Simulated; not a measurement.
**CH6BrGaN (charge -1): rigid torsion scan from a Python script**

Wanted for CH6BrGaN (charge -1): a rigid torsion scan. SMILES: C[NH][GaH2-][Br].

Program: an electronic-structure code through its Python package. Level of theory: CAM-B3LYP/def2-SVP. These are calculated values, not measurements.

## 1. The system

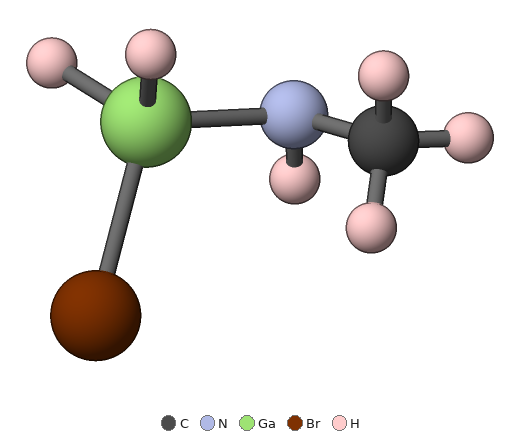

The starting structure, viewed from a chosen angle; carbon dark grey, nitrogen light blue, gallium green, bromine brown, hydrogen pink.

No structure file is read: the coordinates are typed or built in the script.

## 2. The code

Contents of torsion_ch6brgan.py:

```python
# -*- coding: utf-8 -*-
"""Rigid torsion scan of CH6BrGaN(-)."""

import dft
from ase import Atoms

BASIS = "def2-SVP"
FUNCTIONAL = "CAM-B3LYP"
CHARGE = -1
FMAX = 0.02


def main():
    atoms = Atoms(["C", "N", "Ga", "Br", "H", "H", "H", "H", "H", "H"], positions=[
        (-1.3635, 0.1828, 0.2805),
        (-0.468, -0.3593, -0.7355),
        (1.3278, -0.4318, -0.0541),
        (2.2377, 1.7531, 0.0155),
        (-1.0483, 1.2066, 0.5798),
        (-1.378, -0.4811, 1.1712),
        (-2.3945, 0.2353, -0.1282),
        (-0.4595, 0.3076, -1.5409),
        (2.2277, -1.3556, -1.0182),
        (1.3186, -1.0578, 1.4299),
    ])

    # start the scan from a relaxed geometry
    first = (
        dft.Crystal.molecule_from_ase(atoms).calculation()
        .basis(gaussian=BASIS)  # atom-centred Gaussian functions
        .functional(FUNCTIONAL)
        .charge(CHARGE)  # electrons removed from the neutral system
        .scf(lower_state_search="off")
        .relax(force_tolerance=FMAX, max_steps=80)  # relax until the tolerances are met
    )
    atoms.positions = first.run(threads=1).report["positions_ang"]

    start = atoms.get_dihedral(2, 1, 0, 4)
    energies = {}
    for turn in range(0, 121, 20):
        turned = atoms.copy()
        turned.set_dihedral(2, 1, 0, 4, start + turn, indices=[0, 4, 5, 6])
        base = (
            dft.Crystal.molecule_from_ase(turned).calculation()
            .basis(gaussian=BASIS)
            .functional(FUNCTIONAL)
            .charge(CHARGE)  # electrons removed from the neutral system
            .scf(lower_state_search="off")
        )
        energies[round((start + turn) % 360)] = base.run(threads=1).report["free_energy_ev"]
    floor = min(energies.values())
    print("dihedral Ga2-N1-C0-H4 (deg)   E - E(min) (kcal/mol)")
    for angle, e in sorted(energies.items()):
        print(f"{angle:8d} {23.060548 * (e - floor):14.3f}  " + "#" * int(30 * (e - floor) / max(max(energies.values()) - floor, 1e-9)))


if __name__ == "__main__":
    main()
```

## 3. Launch

Launch:

```console
> python torsion_ch6brgan.py
```

The log of the run:

```text
dihedral Ga2-N1-C0-H4 (deg)   E - E(min) (kcal/mol)
      71          0.000
      91          0.603  ######
     111          1.857  #####################
     131          2.614  ##############################
     151          2.339  ##########################
     171          1.520  #################
     191          1.038  ###########
```

Wall time 82 s (1 thread of Arm Neoverse V2, shared host); peak memory 0.42 GiB.

A comment line of the script is reworded here; the code is as run.

## 4. The relaxation of run 0, step by step

Relaxation path:

| step | E - E(step 1) (eV) | largest force component (eV/Å) |
| --- | --- | --- |
| 1 | 0.0000 | 1.5774 |
| 2 | -0.1564 | 0.5211 |
| 3 | -0.1912 | 0.3455 |
| 4 | -0.2050 | 0.1512 |
| 5 | -0.2140 | 0.0899 |
| 6 | -0.2145 | 0.2439 |
| 7 | -0.2190 | 0.0737 |
| 8 | -0.2196 | 0.0160 |

Step 1 is the start.

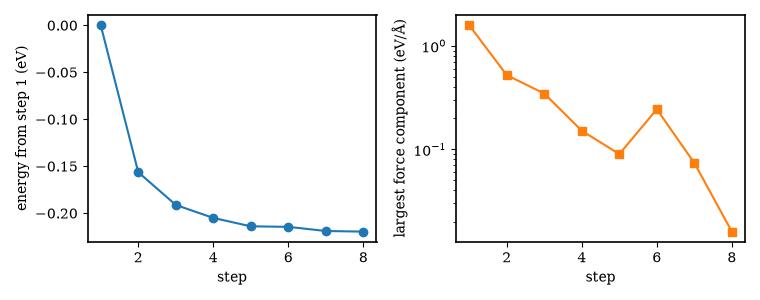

Energy and largest force along the relaxation.

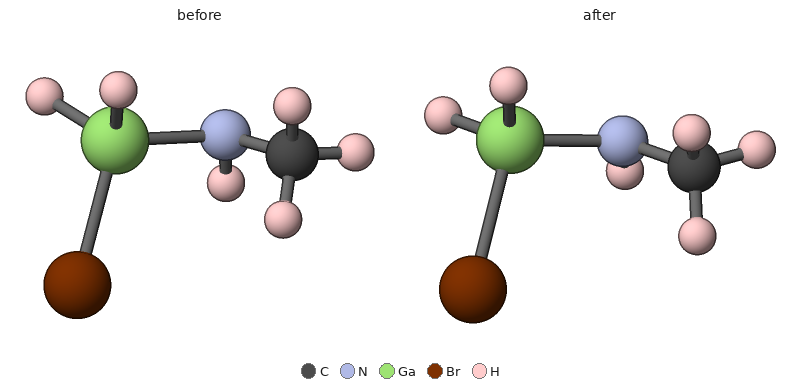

The structure before (left) and after (right) the relaxation, drawn at the same scale.

Before: Bond lengths: C1–N2 1.459 Å, N2–Ga3 1.922 Å, Ga3–Br4 2.368 Å, C1–H5 1.112 Å, C1–H6 1.111 Å, C1–H7 1.110 Å, N2–H8 1.046 Å, Ga3–H9 1.610 Å, Ga3–H10 1.611 Å. Angles (14 of 15 angles, heavy atoms first): C1–N2–Ga3 109.9°, N2–Ga3–Br4 109.6°, C1–N2–H8 107.7°, Ga3–N2–H8 106.8°, N2–C1–H5 110.8°, N2–C1–H6 110.1°, N2–C1–H7 109.3°, N2–Ga3–H9 109.4°, N2–Ga3–H10 109.6°, Br4–Ga3–H9 109.4°, Br4–Ga3–H10 109.5°, H5–C1–H6 109.8°, H5–C1–H7 108.6°, H6–C1–H7 108.1°.

After: Bond lengths: C1–N2 1.439 Å, N2–Ga3 1.896 Å, Ga3–Br4 2.503 Å, C1–H5 1.114 Å, C1–H6 1.104 Å, C1–H7 1.112 Å, N2–H8 1.018 Å, Ga3–H9 1.593 Å, Ga3–H10 1.594 Å. Angles (14 of 15 angles, heavy atoms first): C1–N2–Ga3 120.7°, N2–Ga3–Br4 107.8°, C1–N2–H8 110.2°, Ga3–N2–H8 112.2°, N2–C1–H5 115.4°, N2–C1–H6 109.7°, N2–C1–H7 112.8°, N2–Ga3–H9 109.9°, N2–Ga3–H10 110.1°, Br4–Ga3–H9 105.3°, Br4–Ga3–H10 105.2°, H5–C1–H6 105.7°, H5–C1–H7 106.4°, H6–C1–H7 106.1°.

Run 0 is this relaxation; the runs after it count from 1.

## 5. What each run gave

One row for each of the 7 runs:

| run | turn (°) | energy from run 1 (eV) | SCF cycles | CPU time (s) |
| --- | --- | --- | --- | --- |
| 1 | 0 | 0.0000 | 19 | 4.1 |
| 2 | 20 | 0.0262 | 19 | 4 |
| 3 | 40 | 0.0805 | 19 | 4.1 |
| 4 | 60 | 0.1134 | 19 | 4 |
| 5 | 80 | 0.1014 | 19 | 4.1 |
| 6 | 100 | 0.0659 | 19 | 4 |
| 7 | 120 | 0.0450 | 19 | 4.1 |

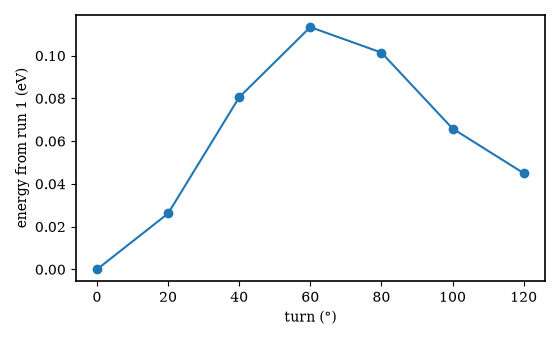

Energy against turn; lines join the points.

## 6. What came out

| quantity | value |
| --- | --- |
| runs compared | 7 |
| range of energy | 0.113 eV |
| lowest point, turn (°) | 0 |

What this shows: The lowest point lies at a turn of 0°, the highest 0.113 eV (10.9 kJ/mol) above it at 60°. The grid can miss the true lowest and highest points, and the rest of the molecule is held rigid. Run 0: The relaxation took 7 moves; the largest shift is 0.354 Å, of atom 5 (H). The scan is rigid and the energies are electronic, in a modest basis. With rigid groups the curve can differ much from the relaxed path, the start wasn't checked as a minimum of this torsion, and equivalent turns needn't return to the same energy. Anions want diffuse functions, which this basis lacks.
